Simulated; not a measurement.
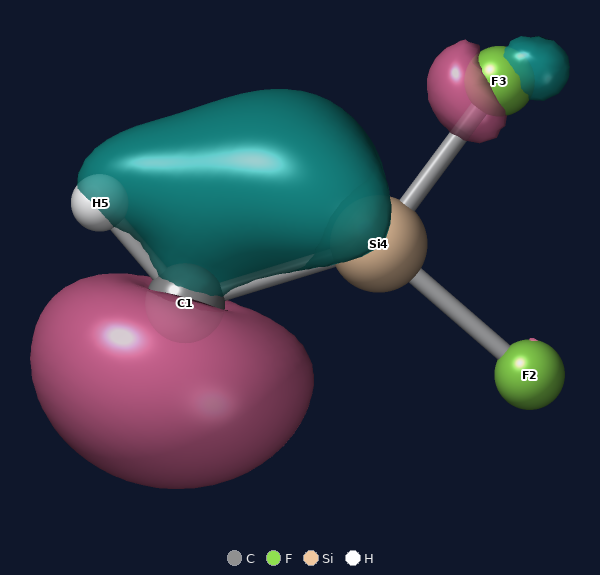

Figure. CHF₂Si (charge −1). The HOMO−1 at ±0.15 Å⁻³ᐟ² (teal and pink are the two phases), seen across its widest extent.

Geometry: B3LYP-D3(BJ)/def2-SVPD.

Computed with an electronic-structure code, isolated molecule in a Gaussian basis; Kohn-Sham density functional theory, functional PBE0.

Input file:

```
crystal:
  periodic: [false, false, false]
  atoms:
    - {symbol: C, position_ang: [-0.214678, 1.043620, 0.825272]}
    - {symbol: F, position_ang: [-0.243440, -1.641598, -0.372786]}
    - {symbol: F, position_ang: [-0.135723, 0.010296, -2.217684]}
    - {symbol: Si, position_ang: [-0.194672, 0.025284, -0.523503]}
    - {symbol: H, position_ang: [-0.177438, 2.117788, 0.561720]}
basis:
  gaussian:
    orbitals: def2-TZVPD
hamiltonian:
  xc: pbe0
output:
  forces: true
  orbitals: {seedname: orbitals}
total_charge: -1
```

Command:

```sh
dft run input.yaml --threads 1 --pin off --max-ram 2610MiB --events-out events.jsonl --progress --plain --runs-dir runs
```

Describe this orbital and give its energy.

Answer. Its weight (Hirshfeld) is mainly on C1 (about 65 %), Si4 (about 25 %) and H5 (about 5 %); it is symmetric in the molecular plane (an in-plane orbital: σ, lone-pair or in-plane π type). Its energy is −0.92 eV.

Time and hardware: the run behind this (5 atoms in its input) took 5.4 s (wall time) on one thread of Arm Neoverse V1. The host was shared, so the time is rough. The program was a development build.
